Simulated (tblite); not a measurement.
**C2H9F2NSi2: geometry relaxation**

C2H9F2NSi2, SMILES CC(F)(F)[SiH2][SiH2]N, computed with GFN2-xTB geometry optimisation, gas phase (tblite 0.8.0).

It belongs to a series of runs on one base structure; here: H on C replaced by CH3.

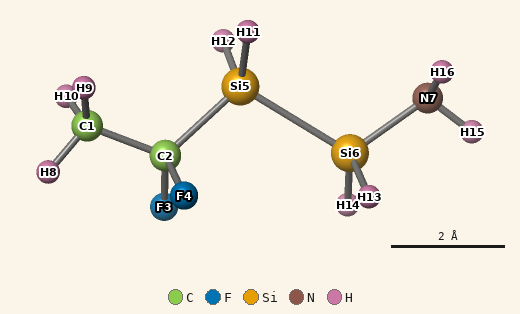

**Figure 1.** The input geometry (ball-and-stick view, seen on its broad side; atoms are numbered from 1 in the order of the input).

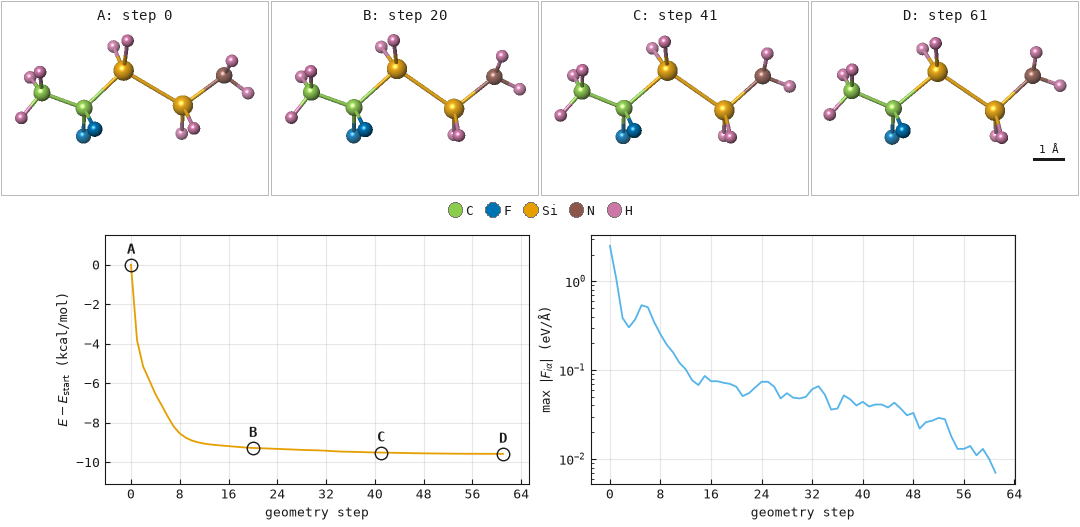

**Figure 2.** Frames of the relaxation (ball-and-stick view, seen at a tilt) above the curves, on which the letters mark them (steps are counted from 0).

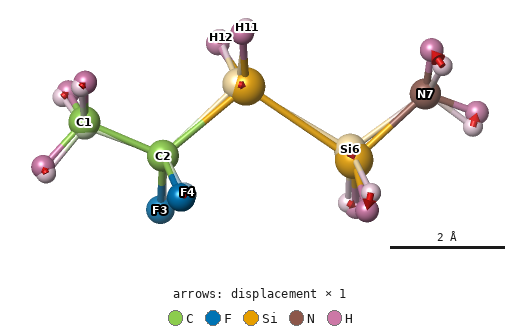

**Figure 3.** Start (faint) and end (solid) with the displacements as red arrows, at true length (ball-and-stick view, seen at a tilt). The two geometries are laid on each other by the best rigid fit. The atom that moves furthest after the best rigid fit is H16 (0.38 Å). Largest moves by element: H 0.38 Å, Si 0.19 Å, F 0.08 Å, N 0.07 Å, C 0.07 Å. Distances before and after: C2–Si5 1.841 → 1.941 Å, Si5–H12 1.500 → 1.470 Å, N7–H16 1.029 → 1.007 Å, C2–F3 1.361 → 1.381 Å. Among the angles that change: N7–Si6–H13 103.8° → 114.6°, Si6–N7–H16 109.2° → 119.8°, Si5–Si6–N7 114.1° → 103.7°. Over 61 geometry steps the energy falls by 9.57 kcal/mol. Largest force component: 2.5 eV/Å at the start, 0.007 eV/Å at the end. (Atoms are counted from 1 in the order of the input.)

These pictures come from the run below.

### Input
```
{"job": {"kind": "relax", "xc": "GFN2-xTB", "basis": "xTB"}, "charge": 0, "multiplicity": 1}
C     -2.784700     0.547600     0.164900
C     -1.494300    -0.218200     0.226800
F     -1.548200    -1.239000    -0.671300
F     -1.434000    -0.822400     1.448600
Si     0.063500     0.730300    -0.024800
Si     1.791700    -0.773600     0.124300
N      3.346700    -0.069400    -0.035700
H     -3.630900    -0.120500     0.347000
H     -2.832600     1.333100     0.928500
H     -2.943100     1.004100    -0.815500
H      0.224400     1.809600     0.989200
H      0.061100     1.414600    -1.359200
H      1.832500    -1.425200     1.463700
H      1.736700    -1.816200    -0.923800
H      4.036200    -0.807900    -0.074700
H      3.567500     0.462000     0.817700
```

The first line tells a small driver script what to run in tblite; the rest is the geometry in Å.

Launch command:
```bash
OMP_NUM_THREADS=1 python <driver script> task.json out
```

### Log
```
step      E/eV     max force
  0    -672.44118    3.031
  1    -672.60715    1.241
  2    -672.66477    0.401
  3    -672.69429    0.447
  4    -672.72476    0.489
  5    -672.74891    0.583
  6    -672.77365    0.517
  7    -672.79617    0.381
  8    -672.81156    0.277
  9    -672.82103    0.226
 10    -672.82724    0.186
 11    -672.83107    0.160
 12    -672.83389    0.114
 13    -672.83577    0.085
 14    -672.83714    0.075
 15    -672.83830    0.091
 16    -672.83941    0.076
 17    -672.84054    0.077
 18    -672.84167    0.087
 19    -672.84267    0.079
 20    -672.84340    0.068
 21    -672.84393    0.056
 22    -672.84442    0.056
 23    -672.84495    0.077
 24    -672.84551    0.093
 25    -672.84604    0.091
 26    -672.84656    0.073
 27    -672.84711    0.052
 28    -672.84765    0.058
 29    -672.84808    0.066
 30    -672.84844    0.068
 31    -672.84888    0.060
 32    -672.84952    0.066
 33    -672.85035    0.076
 34    -672.85110    0.060
 35    -672.85158    0.041
 36    -672.85188    0.038
 37    -672.85219    0.054
 38    -672.85256    0.062
 39    -672.85296    0.059
 40    -672.85330    0.049
 41    -672.85355    0.043
 42    -672.85376    0.042
 43    -672.85400    0.043
 44    -672.85428    0.040
 45    -672.85456    0.045
 46    -672.85482    0.043
 47    -672.85504    0.042
 48    -672.85525    0.042
 49    -672.85541    0.026
 50    -672.85554    0.032
 51    -672.85567    0.034
 52    -672.85583    0.033
 53    -672.85600    0.031
 54    -672.85610    0.023
 55    -672.85616    0.018
 56    -672.85619    0.018
 57    -672.85622    0.015
 58    -672.85626    0.013
 59    -672.85629    0.014
 60    -672.85631    0.011
 61    -672.85632    0.007
```

### Trajectory as extended XYZ (Å, eV, eV/Å), 7 of the 62 frames kept, from step=0 to step=61
```
16
Properties=species:S:1:pos:R:3:forces:R:3 step=0 energy=-672.44118
C    -2.7847    0.5476    0.1649   -0.9770   0.4560  -0.0170
C    -1.4943   -0.2182    0.2268   -1.4320   0.0450   0.2150
F    -1.5482   -1.2390   -0.6713   -0.0190  -0.5130  -0.3280
F    -1.4340   -0.8224    1.4486    0.0710  -0.4290   0.4990
Si    0.0635    0.7303   -0.0248    2.5060   1.5840  -0.6320
Si    1.7917   -0.7736    0.1243   -0.7320  -0.9640   0.2230
N     3.3467   -0.0694   -0.0357    0.6690   0.4920   0.7960
H    -3.6309   -0.1205    0.3470    0.0760  -0.0650  -0.0040
H    -2.8326    1.3331    0.9285    0.2580  -0.2140  -0.2000
H    -2.9431    1.0041   -0.8155    0.2410  -0.0840   0.1340
H     0.2244    1.8096    0.9892   -0.4030  -0.2280  -0.1950
H     0.0611    1.4146   -1.3592   -0.3240  -0.2140   0.4710
H     1.8325   -1.4252    1.4637   -0.2970  -0.1370  -0.1780
H     1.7367   -1.8162   -0.9238    0.0280   0.1270   0.1860
H     4.0362   -0.8079   -0.0747    0.2590   0.1900  -0.2150
H     3.5675    0.4620    0.8177    0.0770  -0.0480  -0.7560
16
Properties=species:S:1:pos:R:3:forces:R:3 step=10 energy=-672.82724
C    -2.8121    0.5619    0.1666    0.0010   0.0220  -0.0130
C    -1.5009   -0.1854    0.2326    0.0720  -0.0400  -0.0060
F    -1.5379   -1.2255   -0.6771   -0.0130  -0.0230   0.0140
F    -1.4163   -0.8237    1.4553   -0.0150  -0.0230   0.0010
Si    0.1735    0.7688   -0.0432    0.1580  -0.0710   0.0350
Si    1.8065   -0.8820    0.1919   -0.0200   0.0840   0.0220
N     3.3604   -0.1251    0.0399   -0.0760  -0.0200  -0.0020
H    -3.6456   -0.1131    0.3424   -0.0390  -0.0950   0.0340
H    -2.8227    1.3381    0.9222    0.0330   0.0830   0.0420
H    -2.9255    1.0039   -0.8158    0.0360   0.0750  -0.0820
H     0.1183    1.8352    0.9728   -0.0240  -0.0160  -0.0340
H    -0.0287    1.4414   -1.3379    0.0010  -0.0430   0.0640
H     1.6783   -1.5745    1.4965   -0.0540  -0.0240  -0.1560
H     1.7547   -1.8567   -0.9122    0.0650   0.0730   0.1580
H     4.1549   -0.7150   -0.1546   -0.0650   0.0150  -0.0170
H     3.6356    0.5607    0.7265   -0.0590   0.0020  -0.0600
16
Properties=species:S:1:pos:R:3:forces:R:3 step=20 energy=-672.84340
C    -2.7947    0.5702    0.1633    0.0200  -0.0070   0.0050
C    -1.4918   -0.1942    0.2365    0.0310   0.0040   0.0020
F    -1.5392   -1.2342   -0.6727    0.0210   0.0170   0.0150
F    -1.4259   -0.8359    1.4592   -0.0030   0.0040  -0.0130
Si    0.1829    0.7630   -0.0247   -0.0050  -0.0650   0.0190
Si    1.7997   -0.8794    0.2081   -0.0150  -0.0150  -0.0090
N     3.3385   -0.1087    0.0329   -0.0460  -0.0310   0.0230
H    -3.6257   -0.1106    0.3416   -0.0450   0.0340  -0.0050
H    -2.7980    1.3506    0.9177    0.0090   0.0010   0.0140
H    -2.8993    1.0182   -0.8201    0.0210  -0.0120  -0.0080
H     0.1027    1.8410    0.9751   -0.0020  -0.0080  -0.0020
H    -0.0214    1.4189   -1.3231    0.0110   0.0010  -0.0070
H     1.6250   -1.6259    1.4705    0.0240   0.0200  -0.0080
H     1.7938   -1.8617   -0.8803    0.0020   0.0110  -0.0110
H     4.1274   -0.7024   -0.1709   -0.0050   0.0620   0.0250
H     3.6185    0.6000    0.6928   -0.0180  -0.0150  -0.0410
16
Properties=species:S:1:pos:R:3:forces:R:3 step=30 energy=-672.84844
C    -2.7822    0.5770    0.1634    0.0180   0.0050  -0.0010
C    -1.4907   -0.2055    0.2476   -0.0060   0.0090  -0.0080
F    -1.5283   -1.2403   -0.6674   -0.0410  -0.0090   0.0160
F    -1.4352   -0.8510    1.4678   -0.0200   0.0020  -0.0140
Si    0.1841    0.7432   -0.0119   -0.0020  -0.0020  -0.0010
Si    1.7908   -0.9028    0.2073   -0.0010  -0.0210   0.0070
N     3.3100   -0.1023    0.0326   -0.0150   0.0070  -0.0220
H    -3.6395   -0.0742    0.3347    0.0400   0.0100  -0.0130
H    -2.7704    1.3597    0.9167   -0.0060  -0.0050  -0.0170
H    -2.8595    1.0237   -0.8240   -0.0110  -0.0010   0.0210
H     0.1016    1.8295    0.9785    0.0120  -0.0060   0.0090
H    -0.0009    1.3976   -1.3146   -0.0120  -0.0040   0.0030
H     1.6255   -1.6470    1.4720    0.0230  -0.0100  -0.0230
H     1.8066   -1.8708   -0.8938   -0.0180  -0.0060   0.0170
H     4.1181   -0.6694   -0.1660    0.0240   0.0480   0.0420
H     3.5625    0.6416    0.6626    0.0160  -0.0180  -0.0150
16
Properties=species:S:1:pos:R:3:forces:R:3 step=41 energy=-672.85355
C    -2.7673    0.5993    0.1573   -0.0010  -0.0080   0.0060
C    -1.4995   -0.2165    0.2532   -0.0080  -0.0090   0.0000
F    -1.5661   -1.2546   -0.6550    0.0040  -0.0170  -0.0020
F    -1.4673   -0.8562    1.4766   -0.0070  -0.0030   0.0040
Si    0.1873    0.7040   -0.0010    0.0090   0.0240  -0.0170
Si    1.8006   -0.9342    0.2004   -0.0060   0.0020   0.0050
N     3.2896   -0.0786    0.0191    0.0040  -0.0040   0.0000
H    -3.6373   -0.0360    0.3198   -0.0070   0.0280  -0.0060
H    -2.7414    1.3790    0.9130   -0.0260   0.0070  -0.0280
H    -2.8235    1.0455   -0.8317   -0.0210   0.0120   0.0350
H     0.1216    1.7905    0.9921    0.0060  -0.0210   0.0050
H     0.0030    1.3686   -1.2994    0.0000  -0.0050   0.0040
H     1.6754   -1.6938    1.4591    0.0090  -0.0060   0.0050
H     1.7964   -1.9033   -0.8992    0.0390   0.0070   0.0000
H     4.1347   -0.6076   -0.1222    0.0010  -0.0030   0.0050
H     3.4861    0.7027    0.6237    0.0040  -0.0050  -0.0150
16
Properties=species:S:1:pos:R:3:forces:R:3 step=51 energy=-672.85567
C    -2.7731    0.6124    0.1542    0.0100  -0.0110   0.0060
C    -1.5143   -0.2190    0.2547    0.0160  -0.0120  -0.0010
F    -1.5873   -1.2637   -0.6455   -0.0270   0.0060  -0.0190
F    -1.4880   -0.8535    1.4809   -0.0210   0.0170   0.0140
Si    0.1844    0.6808   -0.0023    0.0180   0.0030   0.0060
Si    1.8112   -0.9474    0.1993   -0.0030   0.0190  -0.0150
N     3.2875   -0.0707    0.0148    0.0100   0.0020   0.0030
H    -3.6527   -0.0093    0.3132   -0.0110   0.0000  -0.0020
H    -2.7428    1.3927    0.9088   -0.0020   0.0010  -0.0010
H    -2.8244    1.0647   -0.8319    0.0020  -0.0100   0.0070
H     0.1381    1.7537    1.0068   -0.0030  -0.0060  -0.0100
H     0.0006    1.3565   -1.2957    0.0070  -0.0080   0.0170
H     1.7088   -1.7177    1.4531   -0.0120   0.0070   0.0150
H     1.8374   -1.9137   -0.9014    0.0110  -0.0070  -0.0150
H     4.1423   -0.5910   -0.0967    0.0060   0.0000  -0.0030
H     3.4647    0.7343    0.5934   -0.0010  -0.0020  -0.0020
16
Properties=species:S:1:pos:R:3:forces:R:3 step=61 energy=-672.85632
C    -2.7751    0.6174    0.1544    0.0010  -0.0010   0.0000
C    -1.5212   -0.2214    0.2566    0.0050  -0.0020   0.0010
F    -1.6053   -1.2655   -0.6434    0.0000   0.0020   0.0000
F    -1.5030   -0.8522    1.4847   -0.0010  -0.0010   0.0020
Si    0.1843    0.6688    0.0006    0.0000  -0.0010   0.0000
Si    1.8185   -0.9516    0.1936    0.0010   0.0060  -0.0010
N     3.2917   -0.0691    0.0140    0.0030   0.0020  -0.0020
H    -3.6578   -0.0007    0.3116   -0.0070   0.0020   0.0010
H    -2.7439    1.3984    0.9080    0.0030   0.0010   0.0020
H    -2.8230    1.0682   -0.8322    0.0010   0.0000  -0.0040
H     0.1412    1.7408    1.0103   -0.0030  -0.0030   0.0010
H     0.0048    1.3494   -1.2894   -0.0020  -0.0010  -0.0040
H     1.7103   -1.7156    1.4515   -0.0020  -0.0030   0.0010
H     1.8598   -1.9185   -0.9070   -0.0010   0.0000   0.0010
H     4.1507   -0.5842   -0.0903    0.0010   0.0030   0.0000
H     3.4605    0.7445    0.5828    0.0010  -0.0040   0.0020
```

### Summary

| quantity | value |
| --- | --- |
| outcome | converged |
| total energy | −672.8563 eV |
| hardware | 1 CPU thread, shared host |
| peak memory | 0.18 GiB |

Time and hardware: the GFN2-xTB geometry optimisation behind this (16 atoms in its input) took 0.35 s of wall time on one thread of Arm Neoverse V2. The machine was shared with other jobs, which can slow a run.
